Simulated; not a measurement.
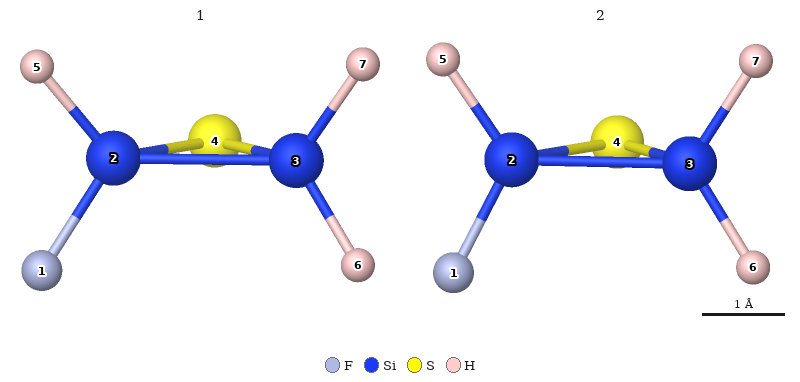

Two geometries of Si$_{2}$H$_{3}$SF (coarse preliminary run), drawn at one scale. One is the start of a relaxation, the other its converged end. Style: ball-and-stick. Shown face on.

Level of theory: RKS PBE-D4/def2-SVP. Settings: force threshold 0.03 eV/Å; at most 200 steps.

Which geometry has the lower energy?

Answer. Structure 1 is the relaxed one. The start comes from a force field. The atom that moves furthest after the best rigid fit is F1 (0.16 Å). By element the largest moves are F 0.16 Å, H 0.13 Å, S 0.12 Å, Si 0.11 Å. Among the contacts that change: Si3–S4 2.090 → 2.210 Å, F1–Si2 1.562 → 1.640 Å, Si2–Si3 2.192 → 2.257 Å, Si3–H7 1.535 → 1.501 Å. Among the angles between lasting bonds that change: F1–Si2–H5 118.5° → 106.5°, S4–Si2–H5 109.1° → 116.8°, F1–Si2–S4 109.3° → 116.3°. The energy falls by 9.45 kcal/mol in 6 geometry steps. The largest force component goes from 2.7 to 0.021 eV/Å.

Time and hardware: the run behind this (7 atoms in its input) needed 8.5 s (wall time) on 2 threads of Arm Neoverse V2. The command was `dft run in.yaml --threads 2 --pin off --events-out ev --progress --plain --max-ram 4352MiB`. The host was shared, so the time is rough. The program was a development build.
